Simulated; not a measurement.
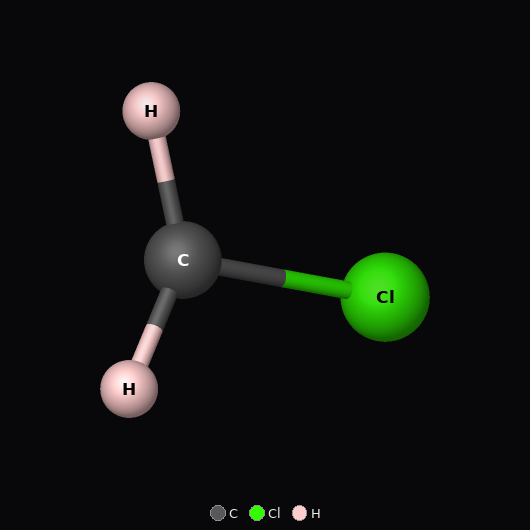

Charge +1, singlet. Geometry: atoms displaced at random (about 0.07 Å) from a stationary point of GFN2-xTB. Method: RKS PBE0-D4/def2-TZVPP.

### Estimate the HOMO energy (Kohn–Sham orbital).

−16.74 eV.

### Estimate the LUMO energy (Kohn–Sham orbital).

−11.61 eV.

The PBE0-D4/def2-TZVPP run behind this (4 atoms in its input) took 0.65 s (wall time) on 4 threads (processor not recorded). The program was a development build.
